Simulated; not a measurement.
**Geometry relaxation of Ca8Ti9O24 (part 1 of 2)**

The run: geometry relaxation of Ca8Ti9O24 (defect cell, 41 atoms in the cell). Method and program: DFT, PBEsol, PAW, plane waves.

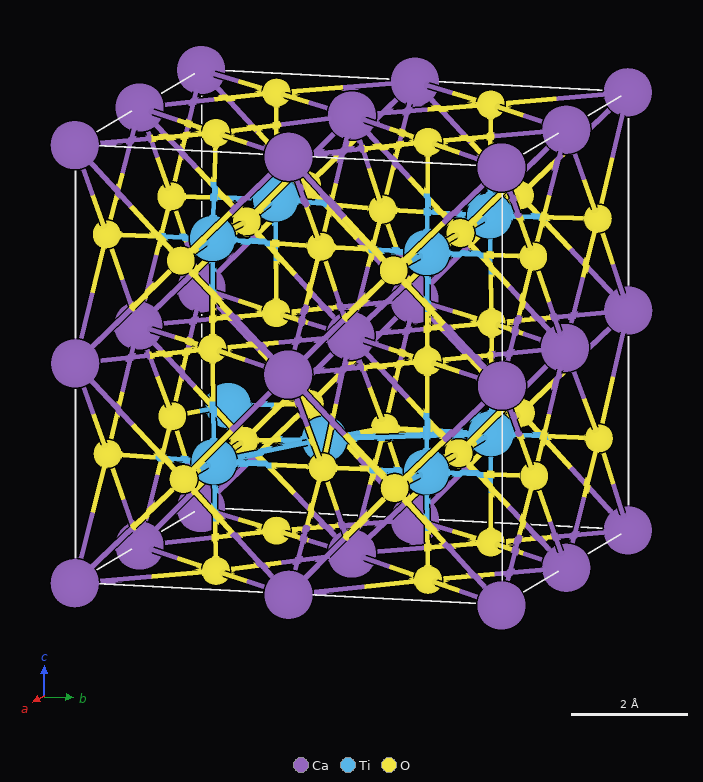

The input geometry (ball-and-stick view of the cell of the calculation, seen slightly off an axis).

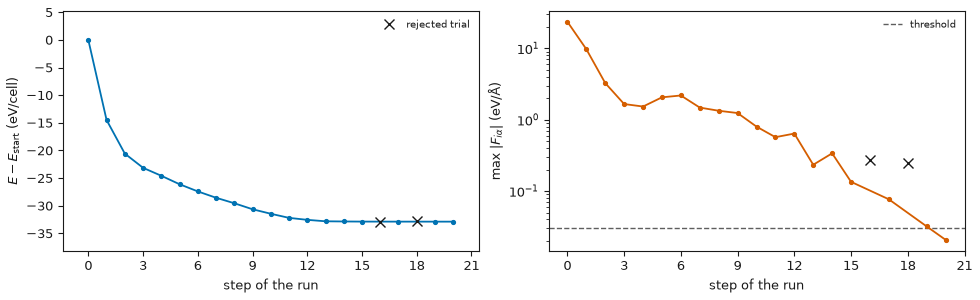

Progress of the relaxation, step by step (the first geometry is step 0 here and step 1 in the log).

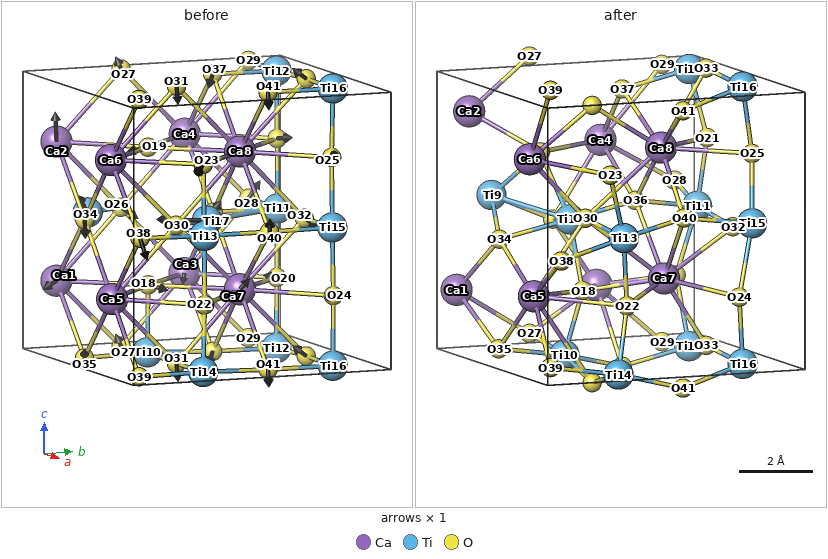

Before (left) and after (right) the relaxation, at one scale (ball-and-stick view of the cell of the calculation (origin shifted), seen slightly off an axis). The black arrows give the displacements, at true length. After 20 geometry steps the energy has fallen by 32.871 eV per cell of the calculation. Largest force component: 24 eV/Å at the start, 0.021 eV/Å at the end. The line search rejected the trial steps at points 16, 18 (counted from 0) and went back. The atom that moves furthest is Ti17 (1.54 Å). By element the largest moves are Ti 1.54 Å, Ca 0.85 Å, O 0.74 Å. The lattice vectors keep their values. Distances before and after: Ti17–O26 3.405 → 2.030 Å, Ti9–O23 3.428 → 2.114 Å, Ti17–O34 3.352 → 2.048 Å, Ca2–O26 2.741 → 4.009 Å. New bonds form: Ti17–O26 (3.41 → 2.03 Å), Ti17–O34 (3.35 → 2.05 Å), Ti9–O23 (3.43 → 2.11 Å). Bonds break: Ca1–O18 (2.70 → 3.61 Å), Ca1–O22 (2.77 → 3.61 Å), Ca2–O26 (2.74 → 4.01 Å), Ca2–O34 (2.69 → 3.73 Å). Among the angles that change: O30–Ti17–O36 150.1° → 93.0°, O26–Ti9–O34 144.0° → 91.9°, Ca2–O23–Ti13 89.9° → 141.3°. (Atoms are counted from 1 in the order of the input.)

These pictures come from the run below.

## Input
```yaml
crystal:
  lattice:
    - [7.682614, 0.000000, 0.000000]
    - [0.000000, 7.682614, 0.000000]
    - [0.000000, 0.000000, 7.682614]
  atoms:
    - { symbol: Ca, position: [0.002047, 0.998995, 0.998602] }
    - { symbol: Ca, position: [0.001416, 0.999759, 0.500302] }
    - { symbol: Ca, position: [0.996984, 0.498589, 0.996637] }
    - { symbol: Ca, position: [0.999987, 0.498535, 0.500068] }
    - { symbol: Ca, position: [0.499106, 0.001974, 0.998517] }
    - { symbol: Ca, position: [0.496968, 0.998250, 0.499966] }
    - { symbol: Ca, position: [0.497199, 0.498946, 0.005004] }
    - { symbol: Ca, position: [0.502859, 0.497117, 0.502922] }
    - { symbol: Ti, position: [0.081832, 0.086279, 0.250804] }
    - { symbol: Ti, position: [0.248768, 0.246470, 0.759209] }
    - { symbol: Ti, position: [0.249508, 0.751532, 0.248995] }
    - { symbol: Ti, position: [0.248372, 0.747891, 0.745994] }
    - { symbol: Ti, position: [0.752270, 0.251375, 0.245768] }
    - { symbol: Ti, position: [0.750922, 0.247431, 0.754915] }
    - { symbol: Ti, position: [0.751391, 0.748895, 0.247716] }
    - { symbol: Ti, position: [0.753181, 0.750426, 0.748946] }
    - { symbol: Ti, position: [0.410201, 0.408672, 0.246976] }
    - { symbol: O, position: [0.249258, 0.249020, 0.002271] }
    - { symbol: O, position: [0.249771, 0.248529, 0.498807] }
    - { symbol: O, position: [0.246042, 0.750212, 0.999974] }
    - { symbol: O, position: [0.245336, 0.751997, 0.501175] }
    - { symbol: O, position: [0.747709, 0.254663, 0.995939] }
    - { symbol: O, position: [0.751492, 0.247596, 0.503598] }
    - { symbol: O, position: [0.751329, 0.752848, 0.001432] }
    - { symbol: O, position: [0.744230, 0.749532, 0.499228] }
    - { symbol: O, position: [0.995565, 0.251946, 0.248052] }
    - { symbol: O, position: [0.005807, 0.248713, 0.748369] }
    - { symbol: O, position: [0.998448, 0.747545, 0.253248] }
    - { symbol: O, position: [0.999446, 0.745589, 0.750118] }
    - { symbol: O, position: [0.503112, 0.248188, 0.251172] }
    - { symbol: O, position: [0.497464, 0.252815, 0.751056] }
    - { symbol: O, position: [0.497621, 0.749260, 0.247051] }
    - { symbol: O, position: [0.501804, 0.754700, 0.750605] }
    - { symbol: O, position: [0.247266, 0.003962, 0.250862] }
    - { symbol: O, position: [0.249028, 0.001982, 0.752739] }
    - { symbol: O, position: [0.248669, 0.502481, 0.250018] }
    - { symbol: O, position: [0.252691, 0.498377, 0.748657] }
    - { symbol: O, position: [0.752174, 0.001828, 0.251261] }
    - { symbol: O, position: [0.749616, 0.998977, 0.751715] }
    - { symbol: O, position: [0.750867, 0.505318, 0.245799] }
    - { symbol: O, position: [0.747999, 0.500458, 0.748816] }
  symmetry: { detect: false }
kpoints:
  mp_grid: { grid: [1, 1, 1], shift: [0.25, 0.25, 0.25] }
hamiltonian:
  xc: pbesol
scf:
  occupations: { method: fermi_dirac, width: 0.01 }
relax:
  f_tol: 0.03
  max_steps: 80
  escape_saddle: false
  adjacent_minimum: "off"
output:
  forces: true
  eigenvalues: true
  populations: true
```

Launch command:
```bash
dft run in.yaml --threads 8 --pin off --max-ram 13300MiB --runs-dir r --events-out ev --progress --plain
```

## What the program printed
```
Pseudopotentials: kind: paw
Functional definition: PBEsol
  exchange = pbesol_x
  correlation = pbesol_c
Crystal: 41 atoms, lattice volume = 453.448 Å³
Basis set: ecut = 420 eV, 8829 PW (Γ), exchange–correlation on 108×108×108 points (8 copies of the dense FFT grid, shifted against one another)
Bands: 207, of which v1, the nominal top of the filled ones, is band 166 counted from 1 (165 counted from 0)
Symmetry: 1 space group operations
k-points: 1
Non-local potential: Ca, projectors of the file, l = 0: 3, l = 1: 2, l = 2: 2
Non-local potential: Ti, projectors of the file, l = 0: 3, l = 1: 2, l = 2: 3, l = 3: 1
Non-local potential: O, projectors of the file, l = 0: 2, l = 1: 2, l = 2: 1
PAW form: soft (Blöchl's): semilocal exchange-correlation on the pseudo side does not see the compensation charge
PAW frozen core: Ca, regenerated for the run's functional, and the local potential with it (the file was generated under x = pbe(κ = 0.804, μ = 0.2195149727645171), c = pbe(β = 0.06672455060314922))
PAW frozen core: Ti, regenerated for the run's functional, and the local potential with it (the file was generated under x = pbe(κ = 0.804, μ = 0.2195149727645171), c = pbe(β = 0.06672455060314922))
PAW frozen core: O, regenerated for the run's functional, and the local potential with it (the file was generated under x = pbe(κ = 0.804, μ = 0.2195149727645171), c = pbe(β = 0.06672455060314922))
PAW one-centre angular grid: Ca, 110 points (default); XC on 64 Gauss nodes
PAW one-centre angular grid: Ti, 590 points (default); XC on 64 Gauss nodes
PAW one-centre angular grid: O, 110 points (default); XC on 64 Gauss nodes
Initial density: superposition of atomic densities (neutral atoms: chi_scale 0, normalization atom), corrected by the library's trained network
Initial wavefunctions: pseudopotential atomic-orbital guess
Functional: x = pbesol(κ = 0.804, μ = 0.12345679012345678), c = pbesol(β = 0.046)
SCF iter   1: F=—  HF=-50109.191745 eV  |F-HF|=—  |Δ(HF+E_count)|=         —  Δρ=3.67e-2  dr2=9.51e0  ethr=1.77e-3  ⟨swp⟩=7.0  Hψ=894  notcnv=0  defer=10
preconditioner: auto → Resta (q_TF=auto, 2.590 Å⁻¹)  ε∞=5.3  [insulator: Δε(μ)=0.127 eV  Ē_g=13.173 eV  σ=0.010 eV  W_gap=1.00  n_scr=146 (ndim 8)  ℏωp=27.2 eV  f_vac=0.001  D(μ)=0.70/eV (n_scr^D=0)  ε∞_Penn≈5.3]
SCF iter   2: F=—  HF=-50108.403362 eV  |F-HF|=—  |Δ(HF+E_count)|=   7.88e-1  Δρ=1.24e-2  dr2=7.70e-1  ethr=1.77e-3  ⟨swp⟩=2.0  Hψ=247  notcnv=0  defer=32
SCF iter   3: F=—  HF=-50108.297460 eV  |F-HF|=—  |Δ(HF+E_count)|=   1.06e-1  Δρ=5.59e-3  dr2=1.93e-1  ethr=2.32e-4  ⟨swp⟩=2.0  Hψ=244  notcnv=0  defer=32
SCF iter   4: F=—  HF=-50108.274233 eV  |F-HF|=—  |Δ(HF+E_count)|=   2.32e-2  Δρ=1.88e-3  dr2=2.61e-2  ethr=5.81e-5  ⟨swp⟩=2.0  Hψ=244  notcnv=0  defer=32
SCF iter   5: F=—  HF=-50108.272707 eV  |F-HF|=—  |Δ(HF+E_count)|=   1.53e-3  Δρ=1.22e-3  dr2=1.33e-2  ethr=7.85e-6  ⟨swp⟩=2.0  Hψ=318  notcnv=0  defer=34
SCF iter   6: F=—  HF=-50108.271834 eV  |F-HF|=—  |Δ(HF+E_count)|=   8.73e-4  Δρ=5.10e-4  dr2=2.32e-3  ethr=4.00e-6  ⟨swp⟩=2.0  Hψ=182  notcnv=0  defer=34
SCF iter   7: F=—  HF=-50108.271793 eV  |F-HF|=—  |Δ(HF+E_count)|=   4.13e-5  Δρ=1.69e-4  dr2=2.70e-4  ethr=6.98e-7  ⟨swp⟩=1.0  Hψ=173  notcnv=0  defer=34
SCF iter   8: F=—  HF=-50108.271788 eV  |F-HF|=—  |Δ(HF+E_count)|=   4.29e-6  Δρ=7.27e-5  dr2=6.40e-5  ethr=8.13e-8  ⟨swp⟩=2.0  Hψ=175  notcnv=0  defer=34
SCF iter   9: F=-50108.271777 eV  HF=-50108.271787 eV  |F-HF|=1.05e-5  |Δ(HF+E_count)|=   1.29e-6  Δρ=3.09e-5  dr2=1.13e-5  ethr=6.78e-9  ⟨swp⟩=21.0  Hψ=1101  notcnv=0
SCF 1 converged in 9 iterations: F = -50108.271777 eV  dr2 = 1.13e-5
  greatest PAW one-centre occupation: 1.004 electrons in one spin orbital (limit 2), on the Ti atom at site 16 (counted from 0), in its partial waves of l = 1
relax step   1: F+E_penalty+E_count = -50108.27177653 eV  Δ(F+E_penalty+E_count) = +0.000e0 eV  max|allowed force component| = 2.365e1 eV/Å  Δτ_max = 0.0000 Å  (9 SCF iters, dr2 threshold 2.25e-5 eV, accepted)
Initial density: handed on by an earlier stage of this run
Initial wavefunctions: those handed on with the density
SCF iter   1: F=—  HF=-50126.850812 eV  |F-HF|=—  |Δ(HF+E_count)|=         —  Δρ=6.59e-2  dr2=5.44e1  ethr=3.10e-3  ⟨swp⟩=6.0  Hψ=658  notcnv=0
preconditioner: auto → Resta (q_TF=auto, 2.590 Å⁻¹)  ε∞=5.1  [insulator: Δε(μ)=0.058 eV  Ē_g=13.376 eV  σ=0.010 eV  W_gap=0.90  n_scr=146 (ndim 8)  ℏωp=27.2 eV  f_vac=0.000  D(μ)=19.52/eV (n_scr^D=170)  ε∞_Penn≈5.1]
SCF iter   2: F=—  HF=-50123.923410 eV  |F-HF|=—  |Δ(HF+E_count)|=    2.93e0  Δρ=3.10e-2  dr2=7.49e0  ethr=3.10e-3  ⟨swp⟩=4.0  Hψ=421  notcnv=0  defer=30
SCF iter   3: F=—  HF=-50123.029593 eV  |F-HF|=—  |Δ(HF+E_count)|=   8.94e-1  Δρ=1.40e-2  dr2=1.62e0  ethr=2.26e-3  ⟨swp⟩=3.0  Hψ=431  notcnv=0  defer=32
SCF iter   4: F=—  HF=-50122.828988 eV  |F-HF|=—  |Δ(HF+E_count)|=   2.01e-1  Δρ=1.19e-2  dr2=1.27e0  ethr=4.88e-4  ⟨swp⟩=3.0  Hψ=251  notcnv=0  defer=32
SCF iter   5: F=—  HF=-50122.777129 eV  |F-HF|=—  |Δ(HF+E_count)|=   5.19e-2  Δρ=5.72e-3  dr2=3.68e-1  ethr=3.84e-4  ⟨swp⟩=2.0  Hψ=245  notcnv=0  defer=32
SCF iter   6: F=—  HF=-50122.766145 eV  |F-HF|=—  |Δ(HF+E_count)|=   1.10e-2  Δρ=3.74e-3  dr2=1.54e-1  ethr=1.11e-4  ⟨swp⟩=2.0  Hψ=182  notcnv=0  defer=32
SCF iter   7: F=—  HF=-50122.754366 eV  |F-HF|=—  |Δ(HF+E_count)|=   1.18e-2  Δρ=1.29e-3  dr2=7.47e-3  ethr=4.65e-5  ⟨swp⟩=2.0  Hψ=186  notcnv=0  defer=32
SCF iter   8: F=—  HF=-50122.752376 eV  |F-HF|=—  |Δ(HF+E_count)|=   1.99e-3  Δρ=8.71e-4  dr2=7.67e-3  ethr=2.25e-6  ⟨swp⟩=2.0  Hψ=342  notcnv=0  defer=32
SCF iter   9: F=—  HF=-50122.752127 eV  |F-HF|=—  |Δ(HF+E_count)|=   2.48e-4  Δρ=5.40e-4  dr2=3.24e-3  ethr=2.25e-6  ⟨swp⟩=2.0  Hψ=181  notcnv=0  defer=32
relax step   2: F+E_penalty+E_count = -50122.75201723 eV  Δ(F+E_penalty+E_count) = -1.448e1 eV  max|allowed force component| = 9.765e0 eV/Å  Δτ_max = 0.1988 Å  (12 SCF iters, dr2 threshold 1.00e-4 eV, accepted)
preconditioner: auto → Resta (q_TF=auto, 2.590 Å⁻¹)  ε∞=5.2  [insulator: Δε(μ)=0.116 eV  Ē_g=13.325 eV  σ=0.010 eV  W_gap=0.99  n_scr=146 (ndim 8)  ℏωp=27.2 eV  f_vac=0.000  D(μ)=1.22/eV (n_scr^D=0)  ε∞_Penn≈5.2]
relax step   3: F+E_penalty+E_count = -50128.83399525 eV  Δ(F+E_penalty+E_count) = -6.082e0 eV  max|allowed force component| = 3.269e0 eV/Å  Δτ_max = 0.1950 Å  (15 SCF iters, dr2 threshold 1.00e-4 eV, accepted)
preconditioner: auto → Resta (q_TF=auto, 2.590 Å⁻¹)  ε∞=5.3  [insulator: Δε(μ)=0.106 eV  Ē_g=13.200 eV  σ=0.010 eV  W_gap=0.99  n_scr=146 (ndim 8)  ℏωp=27.2 eV  f_vac=0.001  D(μ)=1.95/eV (n_scr^D=6)  ε∞_Penn≈5.3]
relax step   4: F+E_penalty+E_count = -50131.40344848 eV  Δ(F+E_penalty+E_count) = -2.569e0 eV  max|allowed force component| = 1.661e0 eV/Å  Δτ_max = 0.2000 Å  (9 SCF iters, dr2 threshold 1.00e-4 eV, accepted)
preconditioner: auto → Resta (q_TF=auto, 2.590 Å⁻¹)  ε∞=5.3  [insulator: Δε(μ)=0.038 eV  Ē_g=13.114 eV  σ=0.010 eV  W_gap=0.74  n_scr=146 (ndim 8)  ℏωp=27.2 eV  f_vac=0.001  D(μ)=45.57/eV (n_scr^D=618)  ε∞_Penn≈5.3]
relax step   5: F+E_penalty+E_count = -50132.84547553 eV  Δ(F+E_penalty+E_count) = -1.442e0 eV  max|allowed force component| = 1.533e0 eV/Å  Δτ_max = 0.2000 Å  (8 SCF iters, dr2 threshold 1.00e-4 eV, accepted)
preconditioner: auto → Resta (q_TF=auto, 2.590 Å⁻¹)  ε∞=5.3  [insulator: Δε(μ)=0.089 eV  Ē_g=13.072 eV  σ=0.010 eV  W_gap=0.98  n_scr=146 (ndim 8)  ℏωp=27.2 eV  f_vac=0.002  D(μ)=4.59/eV (n_scr^D=18)  ε∞_Penn≈5.3]
relax step   6: F+E_penalty+E_count = -50134.37478199 eV  Δ(F+E_penalty+E_count) = -1.529e0 eV  max|allowed force component| = 2.064e0 eV/Å  Δτ_max = 0.1941 Å  (8 SCF iters, dr2 threshold 1.00e-4 eV, accepted)
preconditioner: auto → Resta (q_TF=auto, 2.590 Å⁻¹)  ε∞=5.3  [insulator: Δε(μ)=0.106 eV  Ē_g=13.082 eV  σ=0.010 eV  W_gap=0.99  n_scr=146 (ndim 8)  ℏωp=27.2 eV  f_vac=0.002  D(μ)=1.99/eV (n_scr^D=6)  ε∞_Penn≈5.3]
relax step   7: F+E_penalty+E_count = -50135.67329847 eV  Δ(F+E_penalty+E_count) = -1.299e0 eV  max|allowed force component| = 2.190e0 eV/Å  Δτ_max = 0.1946 Å  (7 SCF iters, dr2 threshold 1.00e-4 eV, accepted)
preconditioner: auto → Resta (q_TF=auto, 2.590 Å⁻¹)  ε∞=5.3  [insulator: Δε(μ)=0.109 eV  Ē_g=13.109 eV  σ=0.010 eV  W_gap=0.99  n_scr=146 (ndim 8)  ℏωp=27.2 eV  f_vac=0.002  D(μ)=1.70/eV (n_scr^D=6)  ε∞_Penn≈5.3]
relax step   8: F+E_penalty+E_count = -50136.82018729 eV  Δ(F+E_penalty+E_count) = -1.147e0 eV  max|allowed force component| = 1.482e0 eV/Å  Δτ_max = 0.1983 Å  (8 SCF iters, dr2 threshold 1.00e-4 eV, accepted)
eigensolver tolerance schedule calibrated: the retry pair's looser diagonalisation under-reported the residual by θ = 0.09 (0.14/decade); ethr = c·dr2/N_el runs at the constant in force after the calibration composes with the one it found (an armed cap, an earlier calibration), c = 5.1e-2
preconditioner: auto → Resta (q_TF=auto, 2.590 Å⁻¹)  ε∞=5.3  [insulator: Δε(μ)=0.099 eV  Ē_g=13.134 eV  σ=0.010 eV  W_gap=0.99  n_scr=146 (ndim 8)  ℏωp=27.2 eV  f_vac=0.002  D(μ)=2.81/eV (n_scr^D=6)  ε∞_Penn≈5.3]
relax step   9: F+E_penalty+E_count = -50137.81191097 eV  Δ(F+E_penalty+E_count) = -9.917e-1 eV  max|allowed force component| = 1.338e0 eV/Å  Δτ_max = 0.1952 Å  (8 SCF iters, dr2 threshold 1.00e-4 eV, accepted)
eigensolver tolerance schedule calibrated: the retry pair's looser diagonalisation under-reported the residual by θ = 0.07 (0.11/decade); ethr = c·dr2/N_el runs at the constant in force after the calibration composes with the one it found (an armed cap, an earlier calibration), c = 8.7e-2
preconditioner: auto → Resta (q_TF=auto, 2.590 Å⁻¹)  ε∞=5.3  [insulator: Δε(μ)=0.105 eV  Ē_g=13.154 eV  σ=0.010 eV  W_gap=0.99  n_scr=146 (ndim 8)  ℏωp=27.2 eV  f_vac=0.002  D(μ)=2.06/eV (n_scr^D=6)  ε∞_Penn≈5.3]
relax step  10: F+E_penalty+E_count = -50138.90054909 eV  Δ(F+E_penalty+E_count) = -1.089e0 eV  max|allowed force component| = 1.242e0 eV/Å  Δτ_max = 0.1954 Å  (7 SCF iters, dr2 threshold 1.00e-4 eV, accepted)
eigensolver tolerance schedule calibrated: the retry pair's looser diagonalisation under-reported the residual by θ = 0.15 (0.17/decade); ethr = c·dr2/N_el runs at the constant in force after the calibration composes with the one it found (an armed cap, an earlier calibration), c = 3.3e-2
preconditioner: auto → Resta (q_TF=auto, 2.590 Å⁻¹)  ε∞=5.3  [insulator: Δε(μ)=0.089 eV  Ē_g=13.148 eV  σ=0.010 eV  W_gap=0.98  n_scr=146 (ndim 8)  ℏωp=27.2 eV  f_vac=0.002  D(μ)=4.46/eV (n_scr^D=18)  ε∞_Penn≈5.3]
relax step  11: F+E_penalty+E_count = -50139.71463194 eV  Δ(F+E_penalty+E_count) = -8.141e-1 eV  max|allowed force component| = 8.018e-1 eV/Å  Δτ_max = 0.1948 Å  (7 SCF iters, dr2 threshold 1.00e-4 eV, accepted)
preconditioner: auto → Resta (q_TF=auto, 2.590 Å⁻¹)  ε∞=5.3  [insulator: Δε(μ)=0.090 eV  Ē_g=13.123 eV  σ=0.010 eV  W_gap=0.98  n_scr=146 (ndim 8)  ℏωp=27.2 eV  f_vac=0.002  D(μ)=4.43/eV (n_scr^D=18)  ε∞_Penn≈5.3]
relax step  12: F+E_penalty+E_count = -50140.45907848 eV  Δ(F+E_penalty+E_count) = -7.444e-1 eV  max|allowed force component| = 5.701e-1 eV/Å  Δτ_max = 0.2000 Å  (8 SCF iters, dr2 threshold 1.00e-4 eV, accepted)
preconditioner: auto → Resta (q_TF=auto, 2.590 Å⁻¹)  ε∞=5.3  [insulator: Δε(μ)=0.111 eV  Ē_g=13.067 eV  σ=0.010 eV  W_gap=0.99  n_scr=146 (ndim 8)  ℏωp=27.2 eV  f_vac=0.005  D(μ)=1.57/eV (n_scr^D=0)  ε∞_Penn≈5.3]
relax step  13: F+E_penalty+E_count = -50140.81574566 eV  Δ(F+E_penalty+E_count) = -3.567e-1 eV  max|allowed force component| = 6.404e-1 eV/Å  Δτ_max = 0.1947 Å  (8 SCF iters, dr2 threshold 1.00e-4 eV, accepted)
preconditioner: auto → Resta (q_TF=auto, 2.590 Å⁻¹)  ε∞=5.4  [insulator: Δε(μ)=0.121 eV  Ē_g=13.022 eV  σ=0.010 eV  W_gap=1.00  n_scr=146 (ndim 8)  ℏωp=27.2 eV  f_vac=0.005  D(μ)=0.96/eV (n_scr^D=0)  ε∞_Penn≈5.4]
```

The PBEsol relaxation behind this (41 atoms in its input) needed 36 s of wall time on 8 threads of Intel Xeon 6975P-C. The host was shared, and the program was a development build.
